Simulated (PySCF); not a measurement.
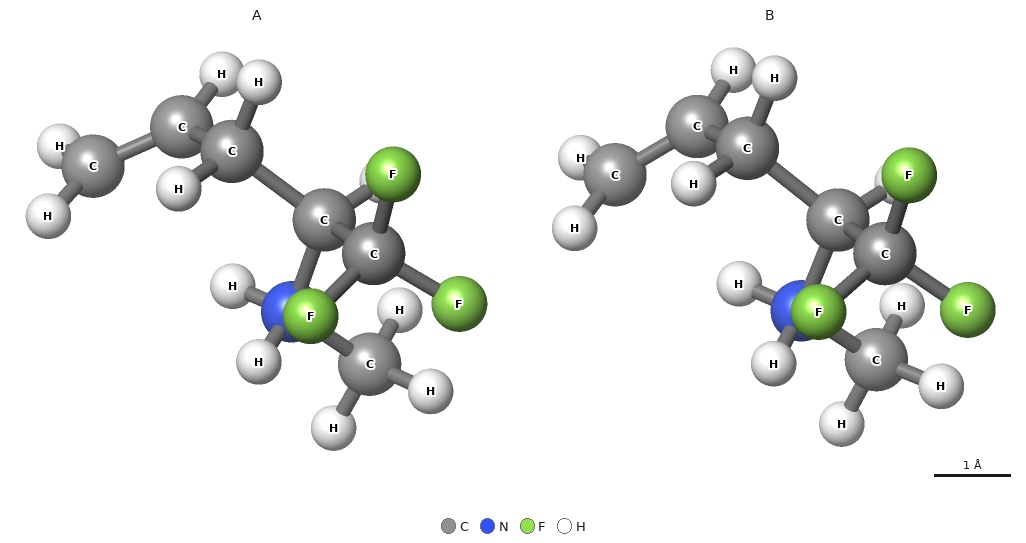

Two geometries of C$_{6}$H$_{11}$F$_{3}$N (charge +1), drawn at one scale. One is the start of a relaxation, the other its converged end. Style: ball-and-stick. Shown from a free direction.

Level of theory: PBE0-D3(BJ)/def2-SVP geometry optimisation, gas phase (PySCF 2.14.0, density-fitted response routines). 

> Which geometry has the lower energy?

Structure A is the relaxed one. The start comes from GFN2-xTB. Over 5 geometry steps the energy falls by 7.85 kJ/mol. The largest force component goes from 0.89 to 0.012 eV/Å. An H atom moves most after the best rigid fit: 0.24 Å. Largest moves by element: H 0.24 Å, C 0.17 Å, F 0.12 Å, N 0.05 Å. Among the contacts that change: C–H 1.080 → 1.097 Å, C–C 1.325 → 1.338 Å, H–N 1.052 → 1.042 Å, C–N 1.479 → 1.487 Å. The run took roughly 3 core-minutes on a shared host.
